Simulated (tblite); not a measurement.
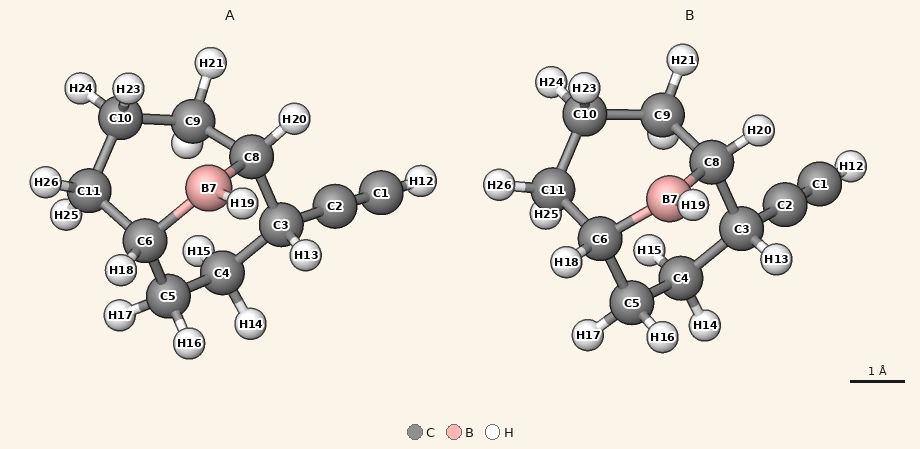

Two geometries of C$_{10}$H$_{15}$B, drawn at one scale. One is the start of a relaxation, the other its converged end. A ball-and-stick model, seen at a tilt.

The calculation used GFN2-xTB geometry optimisation, gas phase in tblite. 

Question: Which geometry has the lower energy?

Answer: Structure B is the relaxed one. After 89 geometry steps the energy has fallen by 21.1 kcal/mol. The atom that moves furthest after the best rigid fit is an H atom (0.67 Å). Largest moves by element: H 0.67 Å, C 0.47 Å, B 0.21 Å. Among the contacts that change: C–C 1.483 → 1.551 Å, C–H 1.136 → 1.092 Å, C–C 1.522 → 1.561 Å, B–H 1.209 → 1.170 Å. Among the angles between lasting bonds that change: C–C–B 113.6° → 102.8°, B–C–C 103.8° → 112.5°, C–C–H 112.6° → 106.2°.

The GFN2-xTB geometry optimisation behind this (26 atoms in its input) took 0.97 s (wall time) on 2 threads of Intel Xeon at 2.6 GHz, with a peak memory of 0.18 GiB. The host was shared, so the time is rough.
